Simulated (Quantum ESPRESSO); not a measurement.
# 1T-BiTeBr, 1 layer: a series in biaxial strain, part 3 of 10

Wanted: a table for 1T-BiTeBr, 1 layer against biaxial strain, and what can be fitted to it.

Quantum ESPRESSO 7.5; plane-wave DFT, PBE, GBRV ultrasoft pseudopotentials.

So far. Step 2 (Variable-cell relaxation of the reference):  The last row is no step: it is a fresh SCF in the final cell with a new plane-wave basis, +0 meV from the row before. Step 3 (Relaxing the ions, -4 %): The relaxation lowers the energy by 15 meV an atom.

### Step 4. Self-consistent run, -4 %

The self-consistent run of this member.

Contents of m0.scf.in:

```
&control
  prefix = 'm0.scf'
  outdir = './out'
  pseudo_dir = './pseudo'
  calculation = 'scf'
  tprnfor = .true.
  tefield = .true.
  dipfield = .true.
/
&system
  ibrav = 0
  nat = 3
  ntyp = 3
  ecutwfc = 40
  ecutrho = 200
  occupations = 'smearing'
  smearing = 'fd'
  degauss = 0.002
  edir = 3
  emaxpos = 0.97
  eopreg = 0.04
  eamp = 0.0
  nbnd = 18
/
&electrons
  conv_thr = 1e-09
  mixing_beta = 0.4
  electron_maxstep = 120
  mixing_mode = 'plain'
/
ATOMIC_SPECIES
  Br  79.9040  br_pbe_v1.4.uspp.F.UPF
  Bi  208.9804  bi_pbe_v1.uspp.F.UPF
  Te  127.6000  te_pbe_v1.uspp.F.UPF
CELL_PARAMETERS angstrom
  4.16974359360000 0.00000000000000 0.00000000000000
  -2.08487179680000 3.61110387936000 0.00000000000000
  0.00000000000000 0.00000000000000 18.11082310000000
ATOMIC_POSITIONS crystal
  Br  0.666666666700 0.333333333300 0.394206060800
  Bi  0.000000000000 0.000000000000 0.499836111600
  Te  0.333333333300 0.666666666700 0.600917426800
K_POINTS automatic
  12 12 1 0 0 0
```

On the command line:

```bash
OMP_NUM_THREADS=1 mpirun -n 4 pw.x -nk 4 -in m0.scf.in > m0.scf.out
```

What it wrote:

```text
[banner, memory and clock lines left out]
Program PWSCF v.7.5 starts
[citation notice left out]

[...]
bravais-lattice index     =            0
     lattice parameter (alat)  =       7.8797  a.u.
     unit-cell volume          =    1840.2809 (a.u.)^3
     number of atoms/cell      =            3
     number of atomic types    =            3
     number of electrons       =        28.00
     number of Kohn-Sham states=           18
     kinetic-energy cutoff     =      40.0000  Ry
     charge density cutoff     =     200.0000  Ry
     scf convergence threshold =      1.0E-09
     mixing beta               =       0.4000
     number of iterations used =            8  plain     mixing
     Exchange-correlation= SLA  PW   PBE  PBE
                           (   1   4   3   4   0   0   0)

[...]
PseudoPot. # 1 for Br read from file:
     ./pseudo/br_pbe_v1.4.uspp.F.UPF
     Pseudo is Ultrasoft + core correction, Zval =  7.0
     Generated by new atomic code, or converted to UPF format
     Using radial grid of  879 points,  6 beta functions with:
                l(1) =   0
                l(2) =   0
                l(3) =   1
                l(4) =   1
                l(5) =   2
                l(6) =   2
     Q(r) pseudized with  8 coefficients,  rinner =    1.100   1.100   1.100
                                                       1.100   1.100

     PseudoPot. # 2 for Bi read from file:
     ./pseudo/bi_pbe_v1.uspp.F.UPF
     Pseudo is Ultrasoft + core correction, Zval = 15.0
     Generated by new atomic code, or converted to UPF format
     Using radial grid of  899 points,  6 beta functions with:
                l(1) =   0
                l(2) =   0
                l(3) =   1
                l(4) =   1
                l(5) =   2
                l(6) =   2
     Q(r) pseudized with  6 coefficients,  rinner =    1.000   1.000   1.000
                                                       1.000   1.000

     PseudoPot. # 3 for Te read from file:
     ./pseudo/te_pbe_v1.uspp.F.UPF
     Pseudo is Ultrasoft + core correction, Zval =  6.0
     Generated by new atomic code, or converted to UPF format
     Using radial grid of  891 points,  5 beta functions with:
                l(1) =   0
                l(2) =   0
                l(3) =   1
                l(4) =   1
                l(5) =   2
     Q(r) pseudized with  6 coefficients,  rinner =    1.800   1.800   1.800
                                                       1.800   1.800

     atomic species   valence    mass     pseudopotential
     Br                7.00    79.90400     Br( 1.00)
     Bi               15.00   208.98040     Bi( 1.00)
     Te                6.00   127.60000     Te( 1.00)

     No symmetry found

[...]
number of k points=    74  Fermi-Dirac smearing, width (Ry)=  0.0020
[...]
Dense  grid:    87917 G-vectors     FFT dimensions: (  36,  36, 160)

     Smooth grid:    62837 G-vectors     FFT dimensions: (  32,  32, 144)

     Check: negative core charge=   -0.000003

     Initial potential from superposition of free atoms

     starting charge      26.9997, renormalised to      28.0000

     negative rho (up, down):  4.733E-02 0.000E+00

     Adding external electric field

     Computed dipole along edir(3) :
        Dipole                0.1692 Ry au,          0.4302 Debye
        Dipole field          0.0012 Ry au,

        Potential amp.       -0.0759 Ry
        Total length         32.8555 bohr

     Starting wfcs are   17 randomized atomic wfcs +    1 random wfcs

     per-process dynamical memory:    94.1 Mb

     Self-consistent Calculation

     iteration #  1     ecut=    40.00 Ry     beta= 0.40
     Davidson diagonalization with overlap
     ethr =  1.00E-02,  avg # of iterations =  5.9

     negative rho (up, down):  4.514E-02 0.000E+00

     Adding external electric field

     Computed dipole along edir(3) :
        Dipole               -0.4604 Ry au,         -1.1702 Debye
        Dipole field         -0.0031 Ry au,

        Potential amp.        0.2066 Ry
        Total length         32.8555 bohr

     total energy              =    -258.64625315 Ry
     estimated scf accuracy    <       0.35197684 Ry

     iteration #  2     ecut=    40.00 Ry     beta= 0.40
[...]
negative rho (up, down):  4.545E-02 0.000E+00

[...]
Dipole                0.3369 Ry au,          0.8563 Debye
[...]
total energy              =    -258.56632560 Ry
     estimated scf accuracy    <       1.29383622 Ry

     iteration #  3     ecut=    40.00 Ry     beta= 0.40
[...]
negative rho (up, down):  4.545E-02 0.000E+00

[...]
Dipole                0.0982 Ry au,          0.2496 Debye
[...]
total energy              =    -258.70716818 Ry
     estimated scf accuracy    <       0.17460176 Ry

     iteration #  4     ecut=    40.00 Ry     beta= 0.40
[...]
negative rho (up, down):  4.545E-02 0.000E+00

[...]
Dipole                0.1384 Ry au,          0.3518 Debye
[...]
total energy              =    -258.72264426 Ry
     estimated scf accuracy    <       0.00953073 Ry

     iteration #  5     ecut=    40.00 Ry     beta= 0.40
[...]
negative rho (up, down):  4.568E-02 0.000E+00

[...]
Dipole                0.1555 Ry au,          0.3954 Debye
[...]
total energy              =    -258.72369371 Ry
     estimated scf accuracy    <       0.00093629 Ry

     iteration #  6     ecut=    40.00 Ry     beta= 0.40
[...]
negative rho (up, down):  4.569E-02 0.000E+00

[...]
Dipole                0.1442 Ry au,          0.3665 Debye
[...]
total energy              =    -258.72384392 Ry
     estimated scf accuracy    <       0.00062561 Ry

[...]
iteration # 10     ecut=    40.00 Ry     beta= 0.40
[...]
negative rho (up, down):  4.570E-02 0.000E+00

[...]
Dipole                0.1445 Ry au,          0.3672 Debye
[...]
total energy              =    -258.72394795 Ry
     estimated scf accuracy    <       0.00000032 Ry

     iteration # 11     ecut=    40.00 Ry     beta= 0.40
[...]
negative rho (up, down):  4.570E-02 0.000E+00

[...]
Dipole                0.1444 Ry au,          0.3670 Debye
[...]
total energy              =    -258.72394799 Ry
     estimated scf accuracy    <       0.00000007 Ry

     iteration # 12     ecut=    40.00 Ry     beta= 0.40
[...]
negative rho (up, down):  4.570E-02 0.000E+00

[...]
Dipole                0.1444 Ry au,          0.3671 Debye
[...]
total energy              =    -258.72394800 Ry
     estimated scf accuracy    <          8.3E-09 Ry

     iteration # 13     ecut=    40.00 Ry     beta= 0.40
[...]
negative rho (up, down):  4.570E-02 0.000E+00

[...]
Dipole                0.1444 Ry au,          0.3670 Debye
[...]
End of self-consistent calculation

          k = 0.0000 0.0000 0.0000 (  7803 PWs)   bands (ev):

   -24.1793 -24.1793 -24.1582 -24.1514 -24.1514 -15.9599 -13.6093  -9.9220
    -3.7309  -3.1566  -3.1566  -2.2162  -1.7744  -1.7744   0.2088   0.9785
     0.9785   3.2696

          k = 0.0000 0.0962 0.0000 (  7805 PWs)   bands (ev):

   -24.1797 -24.1777 -24.1573 -24.1525 -24.1516 -15.9326 -13.5580  -9.9501
    -3.7632  -3.4212  -3.2235  -2.4581  -1.8558  -1.7982   0.5403   0.9545
     1.0891   3.3718

[...]
the Fermi energy is    -0.7472 ev

!    total energy              =    -258.72394799 Ry
     estimated scf accuracy    <          2.2E-10 Ry
     smearing contrib. (-TS)   =      -0.00000000 Ry
     internal energy E=F+TS    =    -258.72394799 Ry

     The total energy is F=E-TS. E is the sum of the following terms:
     one-electron contribution =    -623.08259490 Ry
     hartree contribution      =     317.82780484 Ry
     xc contribution           =    -105.16441027 Ry
     ewald contribution        =     151.69510997 Ry
     electric field correction =       0.00014236 Ry

     convergence has been achieved in  13 iterations

     negative rho (up, down):  4.570E-02 0.000E+00

     Forces acting on atoms (cartesian axes, Ry/au):

     atom    1 type  1   force =    -0.00000002   -0.00000003    0.00076887
     atom    2 type  2   force =    -0.00000002    0.00000004   -0.00072281
     atom    3 type  3   force =     0.00000004   -0.00000001   -0.00004606

     Total force =     0.001056     Total SCF correction =     0.000036

[...]
```

The job ended after 46 s (4 MPI ranks of Arm Neoverse V2, shared host; peak memory 0.65 GiB; 3.1 min of CPU time).

This step gave:

```
free energy                          : -3520.1186 eV
Fermi energy                         : -0.7472 eV
dipole along the normal              : 0.07641 e·Å
valence top, on the run's zero       : -1.740 eV
conduction bottom, on the run's zero : 0.2088 eV
gap by band count                    : 1.949 eV
```

### Step 5. Electrostatic potential, -4 %

plot_num = 11 writes the bare and Hartree potential, from which vacuum levels or, in a crystal, the mean potential are read.

Contents of m0.pot.in:

```
&inputpp
  prefix = 'm0.scf'
  outdir = './out'
  filplot = 'm0.pot.dat'
  plot_num = 11
/
```

On the command line:

```bash
OMP_NUM_THREADS=1 mpirun -n 4 pp.x -in m0.pot.in > m0.pot.out
```

What it wrote:

```text
[banner, memory and clock lines left out]
Program POST-PROC v.7.5 starts

          URL

     ./out/m0.scf.save/

     IMPORTANT: XC functional enforced from input :
     Exchange-correlation= PBE
                           (   1   4   3   4   0   0   0)
     Any further DFT definition will be discarded
     Please, verify this is what you really want

     Check: negative core charge=   -0.000003

     negative rho (up, down):  4.570E-02 0.000E+00

     Adding external electric field

     Computed dipole along edir(3) :
        Dipole                0.1444 Ry au,          0.3670 Debye
        Dipole field          0.0010 Ry au,

        Potential amp.       -0.0648 Ry
        Total length         32.8555 bohr

     Calling punch_plot, plot_num =  11

     Adding external electric field

     Computed dipole along edir(3) :
        Dipole                0.1444 Ry au,          0.3670 Debye
        Dipole field          0.0010 Ry au,

        Potential amp.       -0.0648 Ry
        Total length         32.8555 bohr

     Writing data to file  m0.pot.dat
     Message from routine chdens:
     namelist plot not found or invalid, exiting
```

Wall time 1.1 s (4 MPI ranks); peak memory 0.11 GiB; 4 s of CPU time.

Numbers from this step:

| Item | Value |
| --- | --- |
| slope of the potential above | 1.46e-4 eV/Å |
| upper vacuum line continued to the top atoms, over the valence top | 5.533 eV |
| slope of the potential below | -4.00e-5 eV/Å |
| lower vacuum line continued to the bottom atoms, over the valence top | 6.452 eV |
| vacuum level at the upper face over the valence top of the mesh | 5.534 eV |
| vacuum level at the lower face over the valence top of the mesh | 6.452 eV |

Electrostatic potential energy of an electron, with the sawtooth; zero at the highest filled level of the SCF mesh. Potential energy, planar mean against z:

```
z (Å)  potential energy, planar mean (eV)
    0                                6.22
    1                                6.45
    2                                6.45
    3                                6.45
    4                                6.45
    5                                6.41
    6                                5.45
    7                                7.41
    8                               0.145
    9                               -12.4
   10                               -1.26
   11                                17.0
   12                                3.47
   13                                5.41
   14                                5.53
   15                                5.53
   16                                5.53
   17                                5.53
```

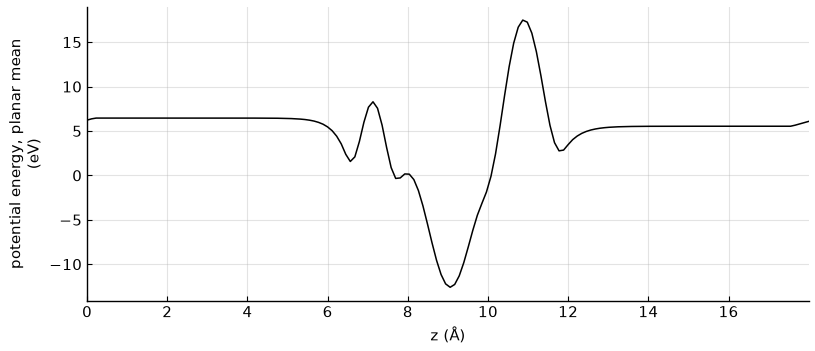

Potential energy, planar mean, plotted against z.

[end of part 3 of 10]

[Logs are printed without paths, hosts, clocks, repeated set-up lines and the standing remarks that a program may print on its own settings, such as how far it seeks lower states.]

[Hosts, paths, dates, database ids (printed as entryN), source tags and the programs' standing remarks are cut or masked in the printed files.]

[Maps of the electrostatic potential energy from the unnamed code leave out the sawtooth potential of an applied field or a dipole correction, so their vacuum need not be flat; planar profiles and work functions include it.]
